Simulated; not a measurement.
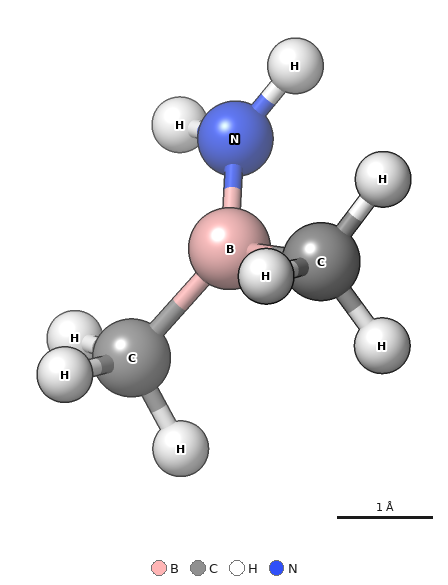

Fig. 1: The input geometry (ball-and-stick view, seen at a tilt).

**Molecular dynamics, with input and output: C$_{2}$H$_{8}$BN (part 1 of 4)**

System: C$_{2}$H$_{8}$BN.
Method: RKS B3LYP/6-31G*.

It belongs to a series of runs on one base structure; here: dynamics from the start.

**What the program printed**
```
Engine: dft, aarch64-unknown-linux-gnu
Functional definition: B3LYP
  parameter a0 = 0.2
  parameter ax = 0.72
  parameter ac = 0.81
  exchange = (1 - a0 - ax)*slater_x + ax*b88_x + a0*exact_x
  correlation = (1 - ac)*vwn_rpa_c + ac*lyp_c
930 factors; integrals over basis functions are off by at most 4.2e-4 eV
mean field evaluation 1: about -4362.0127 eV, gradient 7.0e1 eV
mean field evaluation 2: about -4356.3498 eV, gradient 8.4e1 eV
mean field evaluation 4: about -4372.7495 eV, gradient 2.9e0 eV
mean field evaluation 8: about -4372.7697 eV, gradient 2.7e-2 eV
mean field -4372.76968597 eV, -160.6963219897 hartree, gradient 4.4e-5 eV, S^2 0.000000; 0 other end points of the search recorded, 0 dependent functions left out
the calculation of the forces begins
reference -4372.76987637 eV, -160.6963289868 hartree; 16, 16 occupied and 60, 60 virtual orbitals, 930 factors
md step     0: t =     0.00 fs  T =   700.0 K  F+E_penalty+E_count = -4372.76968597 eV  E_kin = 0.904820 eV  conserved = -4371.86486598 eV  (23 SCF iters)
these checks for a lower state are left out or cut short: starts, cluster_reference, orbital_swaps, neighbouring_geometries, increment
930 factors; integrals over basis functions are off by at most 4.3e-4 eV
mean field evaluation 16: about -4372.7491 eV, gradient 5.7e-3 eV
mean field -4372.75047713 eV, -160.6956160779 hartree, gradient 4.8e-5 eV, S^2 0.000000; 0 other end points of the search recorded, 0 dependent functions left out
the calculation of the forces begins
reference -4372.75066767 eV, -160.6956230800 hartree; 16, 16 occupied and 60, 60 virtual orbitals, 930 factors
md step     1: t =     0.50 fs  T =   685.3 K  F+E_penalty+E_count = -4372.75047713 eV  E_kin = 0.885804 eV  conserved = -4371.86467314 eV  (24 SCF iters)
[... from here on the SCF iterations and repeated set-up lines of each step are left out, up to the last step ...]
md step     2: t =     1.00 fs  T =   644.0 K  F+E_penalty+E_count = -4372.69642629 eV  E_kin = 0.832435 eV  conserved = -4371.86399662 eV  (24 SCF iters)
md step     3: t =     1.50 fs  T =   584.3 K  F+E_penalty+E_count = -4372.61828224 eV  E_kin = 0.755256 eV  conserved = -4371.86304915 eV  (24 SCF iters)
md step     4: t =     2.00 fs  T =   517.4 K  F+E_penalty+E_count = -4372.53089778 eV  E_kin = 0.668803 eV  conserved = -4371.86215648 eV  (24 SCF iters)
md step     5: t =     2.50 fs  T =   453.9 K  F+E_penalty+E_count = -4372.44824721 eV  E_kin = 0.586772 eV  conserved = -4371.86160368 eV  (24 SCF iters)
md step     6: t =     3.00 fs  T =   400.6 K  F+E_penalty+E_count = -4372.37909953 eV  E_kin = 0.517839 eV  conserved = -4371.86148747 eV  (24 SCF iters)
md step     7: t =     3.50 fs  T =   359.1 K  F+E_penalty+E_count = -4372.32551447 eV  E_kin = 0.464183 eV  conserved = -4371.86168665 eV  (24 SCF iters)
md step     8: t =     4.00 fs  T =   327.4 K  F+E_penalty+E_count = -4372.28459995 eV  E_kin = 0.423144 eV  conserved = -4371.86197062 eV  (24 SCF iters)
md step     9: t =     4.50 fs  T =   302.1 K  F+E_penalty+E_count = -4372.25197749 eV  E_kin = 0.390535 eV  conserved = -4371.86214605 eV  (24 SCF iters)
md step    10: t =     5.00 fs  T =   281.3 K  F+E_penalty+E_count = -4372.22479389 eV  E_kin = 0.363582 eV  conserved = -4371.86213415 eV  (24 SCF iters)
md step    11: t =     5.50 fs  T =   264.8 K  F+E_penalty+E_count = -4372.20306035 eV  E_kin = 0.342272 eV  conserved = -4371.86195799 eV  (24 SCF iters)
md step    12: t =     6.00 fs  T =   254.7 K  F+E_penalty+E_count = -4372.18941172 eV  E_kin = 0.329168 eV  conserved = -4371.86168979 eV  (24 SCF iters)
md step    13: t =     6.50 fs  T =   254.0 K  F+E_penalty+E_count = -4372.18801632 eV  E_kin = 0.328363 eV  conserved = -4371.86141294 eV  (24 SCF iters)
md step    14: t =     7.00 fs  T =   266.2 K  F+E_penalty+E_count = -4372.20321964 eV  E_kin = 0.344130 eV  conserved = -4371.86121346 eV  (24 SCF iters)
md step    15: t =     7.50 fs  T =   293.6 K  F+E_penalty+E_count = -4372.23810468 eV  E_kin = 0.379482 eV  conserved = -4371.86118462 eV  (24 SCF iters)
md step    16: t =     8.00 fs  T =   336.3 K  F+E_penalty+E_count = -4372.29298972 eV  E_kin = 0.434680 eV  conserved = -4371.86141152 eV  (24 SCF iters)
md step    17: t =     8.50 fs  T =   391.4 K  F+E_penalty+E_count = -4372.36413888 eV  E_kin = 0.505985 eV  conserved = -4371.86192851 eV  (24 SCF iters)
md step    18: t =     9.00 fs  T =   452.8 K  F+E_penalty+E_count = -4372.44332889 eV  E_kin = 0.585262 eV  conserved = -4371.86267234 eV  (23 SCF iters)
md step    19: t =     9.50 fs  T =   511.4 K  F+E_penalty+E_count = -4372.51892296 eV  E_kin = 0.661046 eV  conserved = -4371.86347616 eV  (25 SCF iters)
md step    20: t =    10.00 fs  T =   557.9 K  F+E_penalty+E_count = -4372.57848319 eV  E_kin = 0.721098 eV  conserved = -4371.86412614 eV  (24 SCF iters)
md step    21: t =    10.50 fs  T =   584.5 K  F+E_penalty+E_count = -4372.61204610 eV  E_kin = 0.755587 eV  conserved = -4371.86445240 eV  (24 SCF iters)
md step    22: t =    11.00 fs  T =   587.7 K  F+E_penalty+E_count = -4372.61470890 eV  E_kin = 0.759620 eV  conserved = -4371.86439445 eV  (24 SCF iters)
md step    23: t =    11.50 fs  T =   568.0 K  F+E_penalty+E_count = -4372.58754571 eV  E_kin = 0.734166 eV  conserved = -4371.86400732 eV  (24 SCF iters)
md step    24: t =    12.00 fs  T =   530.1 K  F+E_penalty+E_count = -4372.53675101 eV  E_kin = 0.685242 eV  conserved = -4371.86342206 eV  (24 SCF iters)
md step    25: t =    12.50 fs  T =   481.1 K  F+E_penalty+E_count = -4372.47158448 eV  E_kin = 0.621916 eV  conserved = -4371.86279932 eV  (24 SCF iters)
md step    26: t =    13.00 fs  T =   428.5 K  F+E_penalty+E_count = -4372.40185707 eV  E_kin = 0.553839 eV  conserved = -4371.86228457 eV  (24 SCF iters)
md step    27: t =    13.50 fs  T =   378.3 K  F+E_penalty+E_count = -4372.33567347 eV  E_kin = 0.489026 eV  conserved = -4371.86196320 eV  (24 SCF iters)
md step    28: t =    14.00 fs  T =   334.6 K  F+E_penalty+E_count = -4372.27811073 eV  E_kin = 0.432564 eV  conserved = -4371.86183458 eV  (24 SCF iters)
md step    29: t =    14.50 fs  T =   299.0 K  F+E_penalty+E_count = -4372.23119066 eV  E_kin = 0.386551 eV  conserved = -4371.86183546 eV  (24 SCF iters)
md step    30: t =    15.00 fs  T =   271.5 K  F+E_penalty+E_count = -4372.19480515 eV  E_kin = 0.350967 eV  conserved = -4371.86189710 eV  (24 SCF iters)
md step    31: t =    15.50 fs  T =   251.2 K  F+E_penalty+E_count = -4372.16777547 eV  E_kin = 0.324683 eV  conserved = -4371.86198501 eV  (24 SCF iters)
md step    32: t =    16.00 fs  T =   236.8 K  F+E_penalty+E_count = -4372.14846439 eV  E_kin = 0.306087 eV  conserved = -4371.86209097 eV  (24 SCF iters)
md step    33: t =    16.50 fs  T =   227.0 K  F+E_penalty+E_count = -4372.13502544 eV  E_kin = 0.293364 eV  conserved = -4371.86219667 eV  (24 SCF iters)
md step    34: t =    17.00 fs  T =   220.4 K  F+E_penalty+E_count = -4372.12578475 eV  E_kin = 0.284907 eV  conserved = -4371.86224805 eV  (24 SCF iters)
md step    35: t =    17.50 fs  T =   216.7 K  F+E_penalty+E_count = -4372.12009560 eV  E_kin = 0.280153 eV  conserved = -4371.86216942 eV  (24 SCF iters)
md step    36: t =    18.00 fs  T =   217.1 K  F+E_penalty+E_count = -4372.11943870 eV  E_kin = 0.280641 eV  conserved = -4371.86191592 eV  (24 SCF iters)
md step    37: t =    18.50 fs  T =   224.8 K  F+E_penalty+E_count = -4372.12798578 eV  E_kin = 0.290519 eV  conserved = -4371.86153527 eV  (24 SCF iters)
md step    38: t =    19.00 fs  T =   244.2 K  F+E_penalty+E_count = -4372.15173593 eV  E_kin = 0.315665 eV  conserved = -4371.86119123 eV  (24 SCF iters)
md step    39: t =    19.50 fs  T =   279.4 K  F+E_penalty+E_count = -4372.19593977 eV  E_kin = 0.361173 eV  conserved = -4371.86111074 eV  (23 SCF iters)
md step    40: t =    20.00 fs  T =   331.1 K  F+E_penalty+E_count = -4372.26164847 eV  E_kin = 0.428003 eV  conserved = -4371.86146735 eV  (25 SCF iters)
md step    41: t =    20.50 fs  T =   394.9 K  F+E_penalty+E_count = -4372.34313582 eV  E_kin = 0.510503 eV  conserved = -4371.86226693 eV  (24 SCF iters)
md step    42: t =    21.00 fs  T =   461.4 K  F+E_penalty+E_count = -4372.42788316 eV  E_kin = 0.596400 eV  conserved = -4371.86330885 eV  (24 SCF iters)
md step    43: t =    21.50 fs  T =   518.2 K  F+E_penalty+E_count = -4372.49968160 eV  E_kin = 0.669810 eV  conserved = -4371.86425426 eV  (24 SCF iters)
md step    44: t =    22.00 fs  T =   554.1 K  F+E_penalty+E_count = -4372.54381855 eV  E_kin = 0.716276 eV  conserved = -4371.86476990 eV  (24 SCF iters)
md step    45: t =    22.50 fs  T =   563.0 K  F+E_penalty+E_count = -4372.55217365 eV  E_kin = 0.727725 eV  conserved = -4371.86467901 eV  (24 SCF iters)
md step    46: t =    23.00 fs  T =   545.5 K  F+E_penalty+E_count = -4372.52594149 eV  E_kin = 0.705144 eV  conserved = -4371.86404461 eV  (24 SCF iters)
md step    47: t =    23.50 fs  T =   508.9 K  F+E_penalty+E_count = -4372.47472331 eV  E_kin = 0.657743 eV  conserved = -4371.86313654 eV  (24 SCF iters)
md step    48: t =    24.00 fs  T =   463.5 K  F+E_penalty+E_count = -4372.41247875 eV  E_kin = 0.599069 eV  conserved = -4371.86229087 eV  (24 SCF iters)
md step    49: t =    24.50 fs  T =   419.4 K  F+E_penalty+E_count = -4372.35241479 eV  E_kin = 0.542070 eV  conserved = -4371.86174537 eV  (24 SCF iters)
md step    50: t =    25.00 fs  T =   383.3 K  F+E_penalty+E_count = -4372.30325300 eV  E_kin = 0.495433 eV  conserved = -4371.86155988 eV  (24 SCF iters)
md step    51: t =    25.50 fs  T =   357.7 K  F+E_penalty+E_count = -4372.26811815 eV  E_kin = 0.462409 eV  conserved = -4371.86165772 eV  (24 SCF iters)
md step    52: t =    26.00 fs  T =   341.7 K  F+E_penalty+E_count = -4372.24554120 eV  E_kin = 0.441703 eV  conserved = -4371.86192166 eV  (24 SCF iters)
md step    53: t =    26.50 fs  T =   332.0 K  F+E_penalty+E_count = -4372.23123516 eV  E_kin = 0.429173 eV  conserved = -4371.86225168 eV  (24 SCF iters)
md step    54: t =    27.00 fs  T =   324.5 K  F+E_penalty+E_count = -4372.21976182 eV  E_kin = 0.419494 eV  conserved = -4371.86256032 eV  (24 SCF iters)
md step    55: t =    27.50 fs  T =   315.4 K  F+E_penalty+E_count = -4372.20606544 eV  E_kin = 0.407712 eV  conserved = -4371.86274623 eV  (24 SCF iters)
md step    56: t =    28.00 fs  T =   302.4 K  F+E_penalty+E_count = -4372.18716896 eV  E_kin = 0.390941 eV  conserved = -4371.86269710 eV  (24 SCF iters)
md step    57: t =    28.50 fs  T =   286.3 K  F+E_penalty+E_count = -4372.16391860 eV  E_kin = 0.370071 eV  conserved = -4371.86234265 eV  (24 SCF iters)
md step    58: t =    29.00 fs  T =   271.3 K  F+E_penalty+E_count = -4372.14196682 eV  E_kin = 0.350696 eV  conserved = -4371.86173251 eV  (24 SCF iters)
md step    59: t =    29.50 fs  T =   264.7 K  F+E_penalty+E_count = -4372.13087184 eV  E_kin = 0.342195 eV  conserved = -4371.86107564 eV  (24 SCF iters)
md step    60: t =    30.00 fs  T =   274.3 K  F+E_penalty+E_count = -4372.14080029 eV  E_kin = 0.354510 eV  conserved = -4371.86068379 eV  (23 SCF iters)
md step    61: t =    30.50 fs  T =   304.4 K  F+E_penalty+E_count = -4372.17775806 eV  E_kin = 0.393524 eV  conserved = -4371.86081978 eV  (25 SCF iters)
md step    62: t =    31.00 fs  T =   353.7 K  F+E_penalty+E_count = -4372.23962772 eV  E_kin = 0.457220 eV  conserved = -4371.86153888 eV  (24 SCF iters)
md step    63: t =    31.50 fs  T =   413.8 K  F+E_penalty+E_count = -4372.31535906 eV  E_kin = 0.534881 eV  conserved = -4371.86263156 eV  (24 SCF iters)
md step    64: t =    32.00 fs  T =   472.0 K  F+E_penalty+E_count = -4372.38815758 eV  E_kin = 0.610143 eV  conserved = -4371.86370781 eV  (24 SCF iters)
md step    65: t =    32.50 fs  T =   515.8 K  F+E_penalty+E_count = -4372.44140998 eV  E_kin = 0.666723 eV  conserved = -4371.86437426 eV  (24 SCF iters)
md step    66: t =    33.00 fs  T =   537.1 K  F+E_penalty+E_count = -4372.46468262 eV  E_kin = 0.694257 eV  conserved = -4371.86441148 eV  (24 SCF iters)
md step    67: t =    33.50 fs  T =   535.1 K  F+E_penalty+E_count = -4372.45710572 eV  E_kin = 0.691639 eV  conserved = -4371.86386737 eV  (24 SCF iters)
md step    68: t =    34.00 fs  T =   515.6 K  F+E_penalty+E_count = -4372.42671216 eV  E_kin = 0.666452 eV  conserved = -4371.86302152 eV  (24 SCF iters)
md step    69: t =    34.50 fs  T =   488.1 K  F+E_penalty+E_count = -4372.38624817 eV  E_kin = 0.630977 eV  conserved = -4371.86223509 eV  (24 SCF iters)
md step    70: t =    35.00 fs  T =   461.8 K  F+E_penalty+E_count = -4372.34771107 eV  E_kin = 0.596927 eV  conserved = -4371.86176443 eV  (25 SCF iters)
md step    71: t =    35.50 fs  T =   442.2 K  F+E_penalty+E_count = -4372.31837907 eV  E_kin = 0.571561 eV  conserved = -4371.86166041 eV  (25 SCF iters)
md step    72: t =    36.00 fs  T =   430.7 K  F+E_penalty+E_count = -4372.29987412 eV  E_kin = 0.556679 eV  conserved = -4371.86180735 eV  (24 SCF iters)
md step    73: t =    36.50 fs  T =   425.6 K  F+E_penalty+E_count = -4372.28977139 eV  E_kin = 0.550080 eV  conserved = -4371.86204175 eV  (24 SCF iters)
md step    74: t =    37.00 fs  T =   423.9 K  F+E_penalty+E_count = -4372.28406214 eV  E_kin = 0.547916 eV  conserved = -4371.86224667 eV  (24 SCF iters)
md step    75: t =    37.50 fs  T =   422.8 K  F+E_penalty+E_count = -4372.27903500 eV  E_kin = 0.546536 eV  conserved = -4371.86237796 eV  (24 SCF iters)
md step    76: t =    38.00 fs  T =   420.3 K  F+E_penalty+E_count = -4372.27208763 eV  E_kin = 0.543321 eV  conserved = -4371.86244656 eV  (24 SCF iters)
md step    77: t =    38.50 fs  T =   415.2 K  F+E_penalty+E_count = -4372.26168189 eV  E_kin = 0.536683 eV  conserved = -4371.86248295 eV  (24 SCF iters)
md step    78: t =    39.00 fs  T =   406.7 K  F+E_penalty+E_count = -4372.24696523 eV  E_kin = 0.525734 eV  conserved = -4371.86249487 eV  (24 SCF iters)
md step    79: t =    39.50 fs  T =   394.8 K  F+E_penalty+E_count = -4372.22770477 eV  E_kin = 0.510258 eV  conserved = -4371.86243178 eV  (24 SCF iters)
md step    80: t =    40.00 fs  T =   380.2 K  F+E_penalty+E_count = -4372.20503587 eV  E_kin = 0.491457 eV  conserved = -4371.86219781 eV  (24 SCF iters)
md step    81: t =    40.50 fs  T =   366.1 K  F+E_penalty+E_count = -4372.18278085 eV  E_kin = 0.473191 eV  conserved = -4371.86174324 eV  (24 SCF iters)
md step    82: t =    41.00 fs  T =   357.8 K  F+E_penalty+E_count = -4372.16800381 eV  E_kin = 0.462442 eV  conserved = -4371.86117760 eV  (25 SCF iters)
md step    83: t =    41.50 fs  T =   361.7 K  F+E_penalty+E_count = -4372.16921671 eV  E_kin = 0.467525 eV  conserved = -4371.86078348 eV  (24 SCF iters)
md step    84: t =    42.00 fs  T =   382.2 K  F+E_penalty+E_count = -4372.19213099 eV  E_kin = 0.493986 eV  conserved = -4371.86086324 eV  (24 SCF iters)
md step    85: t =    42.50 fs  T =   418.1 K  F+E_penalty+E_count = -4372.23523307 eV  E_kin = 0.540375 eV  conserved = -4371.86150908 eV  (24 SCF iters)
md step    86: t =    43.00 fs  T =   461.9 K  F+E_penalty+E_count = -4372.28850365 eV  E_kin = 0.597018 eV  conserved = -4371.86248850 eV  (24 SCF iters)
md step    87: t =    43.50 fs  T =   502.4 K  F+E_penalty+E_count = -4372.33690908 eV  E_kin = 0.649342 eV  conserved = -4371.86335781 eV  (24 SCF iters)
md step    88: t =    44.00 fs  T =   529.3 K  F+E_penalty+E_count = -4372.36700558 eV  E_kin = 0.684203 eV  conserved = -4371.86372754 eV  (24 SCF iters)
md step    89: t =    44.50 fs  T =   538.1 K  F+E_penalty+E_count = -4372.37277136 eV  E_kin = 0.695523 eV  conserved = -4371.86349105 eV  (24 SCF iters)
md step    90: t =    45.00 fs  T =   530.7 K  F+E_penalty+E_count = -4372.35728464 eV  E_kin = 0.685988 eV  conserved = -4371.86286562 eV  (24 SCF iters)
md step    91: t =    45.50 fs  T =   513.8 K  F+E_penalty+E_count = -4372.32960590 eV  E_kin = 0.664157 eV  conserved = -4371.86222352 eV  (24 SCF iters)
md step    92: t =    46.00 fs  T =   494.6 K  F+E_penalty+E_count = -4372.29931652 eV  E_kin = 0.639286 eV  conserved = -4371.86183193 eV  (24 SCF iters)
md step    93: t =    46.50 fs  T =   477.7 K  F+E_penalty+E_count = -4372.27248814 eV  E_kin = 0.617434 eV  conserved = -4371.86170433 eV  (24 SCF iters)
md step    94: t =    47.00 fs  T =   464.9 K  F+E_penalty+E_count = -4372.25128069 eV  E_kin = 0.600960 eV  conserved = -4371.86167496 eV  (24 SCF iters)
md step    95: t =    47.50 fs  T =   456.9 K  F+E_penalty+E_count = -4372.23618385 eV  E_kin = 0.590540 eV  conserved = -4371.86160211 eV  (24 SCF iters)
md step    96: t =    48.00 fs  T =   454.2 K  F+E_penalty+E_count = -4372.22803561 eV  E_kin = 0.587046 eV  conserved = -4371.86150136 eV  (24 SCF iters)
md step    97: t =    48.50 fs  T =   457.5 K  F+E_penalty+E_count = -4372.22786059 eV  E_kin = 0.591420 eV  conserved = -4371.86151088 eV  (24 SCF iters)
md step    98: t =    49.00 fs  T =   466.4 K  F+E_penalty+E_count = -4372.23495595 eV  E_kin = 0.602897 eV  conserved = -4371.86174781 eV  (24 SCF iters)
md step    99: t =    49.50 fs  T =   477.7 K  F+E_penalty+E_count = -4372.24527910 eV  E_kin = 0.617500 eV  conserved = -4371.86218267 eV  (24 SCF iters)
md step   100: t =    50.00 fs  T =   486.3 K  F+E_penalty+E_count = -4372.25197392 eV  E_kin = 0.628558 eV  conserved = -4371.86262438 eV  (24 SCF iters)
md step   101: t =    50.50 fs  T =   487.0 K  F+E_penalty+E_count = -4372.24827369 eV  E_kin = 0.629504 eV  conserved = -4371.86281831 eV  (24 SCF iters)
md step   102: t =    51.00 fs  T =   477.8 K  F+E_penalty+E_count = -4372.23133080 eV  E_kin = 0.617570 eV  conserved = -4371.86259207 eV  (24 SCF iters)
md step   103: t =    51.50 fs  T =   461.3 K  F+E_penalty+E_count = -4372.20477486 eV  E_kin = 0.596279 eV  conserved = -4371.86197002 eV  (25 SCF iters)
```

Run time: the B3LYP/6-31G* dynamics run behind this (12 atoms in its input) took 5.9 min of wall time on one thread of Arm Neoverse V2, with a peak memory of 0.14 GiB. The command was `dft run input.yaml --threads 1 --pin off --max-ram 2048MiB --backend cpu --events-out ev --progress --plain --runs-dir out`. The host was shared with other jobs. The program was a development build.
